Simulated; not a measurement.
**Nd2Hf2F: from a guess to a relaxed structure**

The task: take a trial cell of Nd2Hf2F to zero force and stress.

Method: DFT PBE, scalar-relativistic, plane waves, PAW; 4f electrons in the core of a trivalent norm-conserving potential.

## Step 1: The starting structure

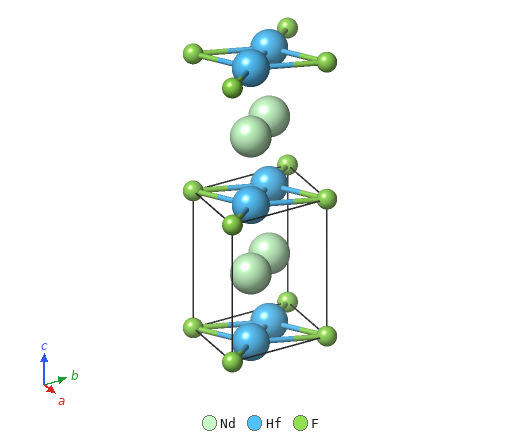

The starting structure, seen slightly off an axis (neodymium light green, hafnium blue, fluorine green). 1×1×2 cells are drawn. Atoms on the faces are drawn again on the opposite ones.

Structure file:

```cif
data_structure
_symmetry_space_group_name_H-M 'P 1'
_symmetry_Int_Tables_number 1
_cell_length_a 4.8668
_cell_length_b 4.8668
_cell_length_c 5.0241
_cell_angle_alpha 90.000
_cell_angle_beta 90.000
_cell_angle_gamma 120.000
_cell_volume 103.06
loop_
_atom_site_label
_atom_site_type_symbol
_atom_site_fract_x
_atom_site_fract_y
_atom_site_fract_z
_atom_site_occupancy
Nd1 Nd 0.33333 0.66667 0.50000 1
Nd2 Nd 0.66667 0.33333 0.50000 1
Hf1 Hf 0.33333 0.66667 0.00000 1
Hf2 Hf 0.66667 0.33333 0.00000 1
F1 F 0.00000 0.00000 0.00000 1
```

The cell is invented: random cell by space group and Wyckoff sites (P6/mmm, No. 191). Lengths come from tabulated atomic sizes and are only a guess.

## Step 2: A first look at the guess

input.yaml reads:

```yaml
crystal:
  lattice:
    - [4.86679891, 0.0, 0.0]
    - [-2.43339946, 4.21477149, 0.0]
    - [0.0, 0.0, 5.02413525]
  atoms:
    - { symbol: Nd, position: [0.33333333, 0.66666667, 0.5] }
    - { symbol: Nd, position: [0.66666667, 0.33333333, 0.5] }
    - { symbol: Hf, position: [0.33333333, 0.66666667, 0.0] }
    - { symbol: Hf, position: [0.66666667, 0.33333333, 0.0] }
    - { symbol: F, position: [0.0, 0.0, 0.0] }
basis:
  ecutwfc: 660
kpoints:
  mp_grid: { grid: [6, 6, 4] }
hamiltonian:
  xc: pbe
  pseudopotentials:
    kind: paw
    paw: { Nd: "pseudopotentials/pbe/nc/lanthanide_3plus/Nd.nc.paw" }
scf:
  occupations: { method: gaussian, width: 0.1 }
  lower_state_search: "off"
output:
  forces: true
  stress: true
  eigenvalues: true
```

Run with:

```bash
$ dft run input.yaml --threads 1 --pin off --max-ram 2560MiB --backend cpu --events-out ev --progress --plain --runs-dir out
```

Standard output, cut to the lines that bear on the results:

```text
Warning: RAYON_NUM_THREADS=1 ignored (pool sized by the plan → 1); use --threads N
Nd: read from a norm-conserving record beside PAW files; such a site has no one-centre terms, and under a hybrid no exact exchange with its core (scaled_semilocal), whatever hamiltonian.pseudopotentials.frozen_core_exchange says
[...]
Pseudopotentials: kind: paw
Pseudopotential: Nd, nc, valence charge 11, recommended cutoff 653.07327 eV (normal), <dir>
Pseudopotential: Hf, paw, valence charge 26, recommended cutoff 420 eV (normal), Hf.paw
Pseudopotential: F, paw, valence charge 7, recommended cutoff 420 eV (normal), F.paw
Functional definition: PBE
[...]
Crystal: 5 atoms, lattice volume = 103.057 Å³
[...]
SCF converged after 13 iterations
Free energy (F): -34321.607618 eV
[...]
E sigma→0 (E₀):  -34321.585951 eV
Entropy (-TS):   -0.043335 eV (-8.667 meV/atom)
Fermi energy:    16.363786 eV
[...]
--- Forces (eV/Å), atoms counted from 1 ---
  atom   1  Nd    -0.00000000    -0.00000000     0.00000000
  atom   2  Nd    -0.00000000     0.00000000     0.00000000
  atom   3  Hf    -0.00000000     0.00000000     0.00000000
  atom   4  Hf     0.00000000    -0.00000000     0.00000000
  atom   5  F     -0.00000000     0.00000000     0.00000000
[...]
--- Stress (GPa, compression-positive) ---
       15.704893       0.000000       0.000000
        0.000000      15.704893       0.000000
        0.000000       0.000000      51.624957
  P = ⅓ Tr σ = 27.6782 GPa (276.782 kbar)
--- Band table (eV; the first three rows and the last of 21) ---
[...]
```

It took 17 s on 1 thread of Intel Xeon at 2.70GHz, shared host; peak memory 0.52 GiB.

Read-out: pressure 27.7 GPa, largest force 0.00 eV/Å, gap on this mesh none (metal). A guess like this is first relaxed loosely on the coarse mesh.

(Part 1 of 3 ends here.)
